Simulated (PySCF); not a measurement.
C3H6BClS

```yaml
atoms:
  - { symbol: C, position_ang: [-1.9390, -0.3920, 0.4101] }
  - { symbol: C, position_ang: [-1.4421, 0.4356, -0.5291] }
  - { symbol: B, position_ang: [-0.0579, 0.2122, -1.1761] }
  - { symbol: Cl, position_ang: [0.4479, 1.3082, -2.4731] }
  - { symbol: S, position_ang: [1.0953, -1.1380, -0.6340] }
  - { symbol: C, position_ang: [1.9233, -0.1833, 0.7071] }
  - { symbol: H, position_ang: [-2.9228, -0.2379, 0.8664] }
  - { symbol: H, position_ang: [-1.3618, -1.2618, 0.7422] }
  - { symbol: H, position_ang: [-2.0497, 1.2913, -0.8479] }
  - { symbol: H, position_ang: [2.6536, -0.8626, 1.1664] }
  - { symbol: H, position_ang: [2.4526, 0.6888, 0.2987] }
  - { symbol: H, position_ang: [1.2006, 0.1395, 1.4694] }
```

Geometry: B3LYP-D3(BJ)/def2-SVP.

The calculation used PySCF, PBE0/pcSseg-1, SCF density, in a chloroform solvent model, non-relativistic.

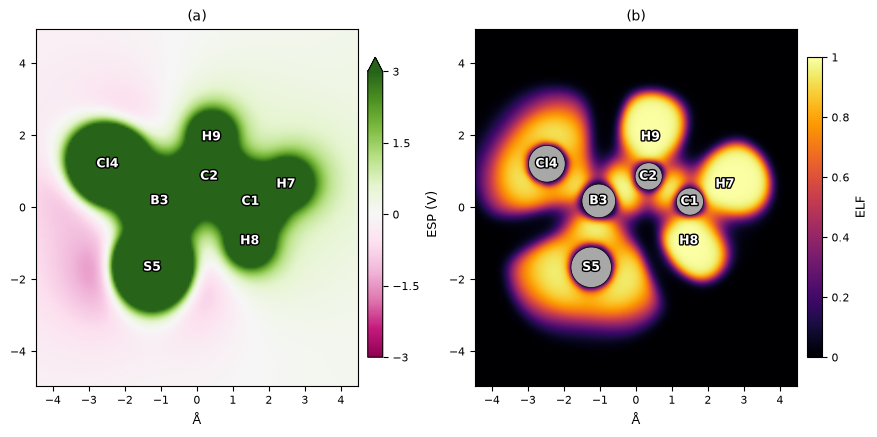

Figure 1. (a) molecular electrostatic potential; (b) ELF on the plane of atoms Cl4, B3 and S5. Grey discs cover the atomic cores in the ELF map.

Question: What does the map show?

Answer:
- The section cuts through C, B, Cl, S and H sites.
- C–C (1.35 Å): the ELF peaks at about 0.95 between the atoms; localised, covalent bonding.
- C–B (1.54 Å): the ELF peaks at about 1 between the atoms (a covalent bond).
- B–Cl (1.77 Å): the ELF peaks at about 0.90 between the atoms: a shared but strongly polarised pair.
- B–S (1.86 Å): the ELF peaks at about 0.95 between the atoms; a covalent bond.
- C–H (1.10 Å): the ELF climbs to about 1 towards the hydrogen, as it does in any bond to H (an ordinary covalent bond to hydrogen).
- The ELF also peaks beside S5 and Cl4, away from the bonds: lone-pair regions.
- Outside the dense part of the molecule the potential is most negative (−1.4 V) near S5.

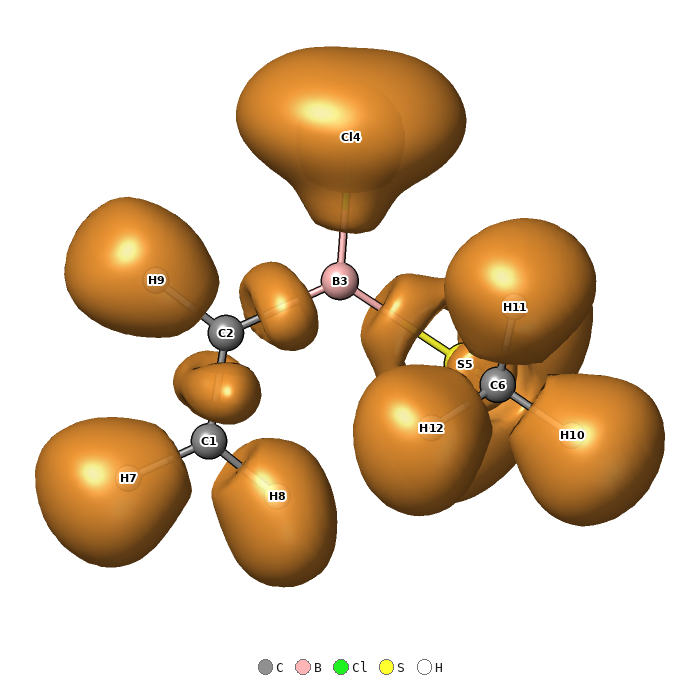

Figure 2. Isosurface of the ELF at 0.75 (orange), seen at a tilt. Core shells and regions of very low density are left out.

Question: What do the ELF domains correspond to?

Answer: At this value the surface marks out one region between bonded B–C atoms (shared pairs), one region between bonded C–C atoms (shared pairs), six regions around hydrogen nuclei, one region on Cl in which the atom's valence shell and bonds are merged and one region on S in which the atom's valence shell and bonds are merged.

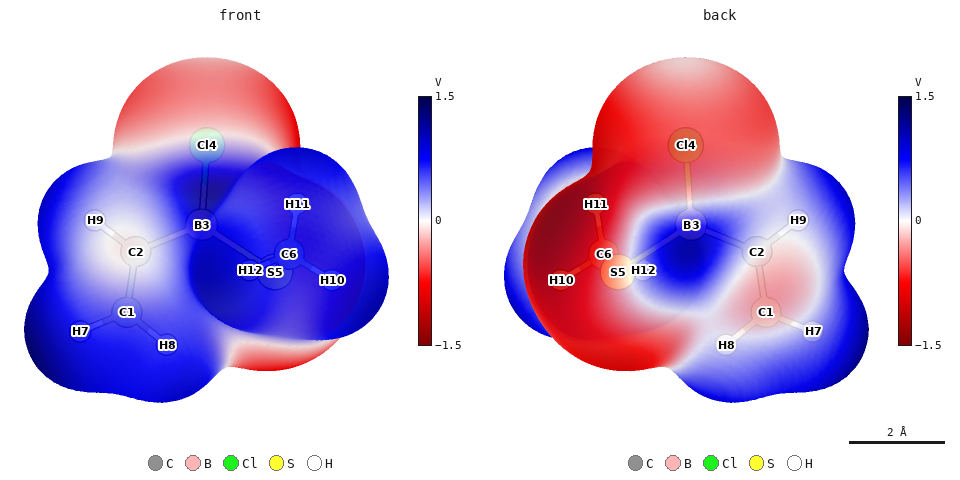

Figure 3. The molecular electrostatic potential painted on the density surface at 0.002 e/bohr³, seen at a tilt and from behind; the colour scale runs from red (negative) to blue (positive).

Question: Describe the electrostatic potential map.

Answer: The most negative region (about −1.3 V, or −30 kcal/mol for a unit charge) lies over S5, the most positive (about +1.3 V, or +30 kcal/mol for a unit charge) over H7.

The PBE0/pcSseg-1 NMR shielding run behind this (12 atoms in its input) took 14 s (wall time) on one thread of Arm Neoverse V2, with a peak memory of 0.77 GiB. The host was shared with other jobs, which can slow a run.
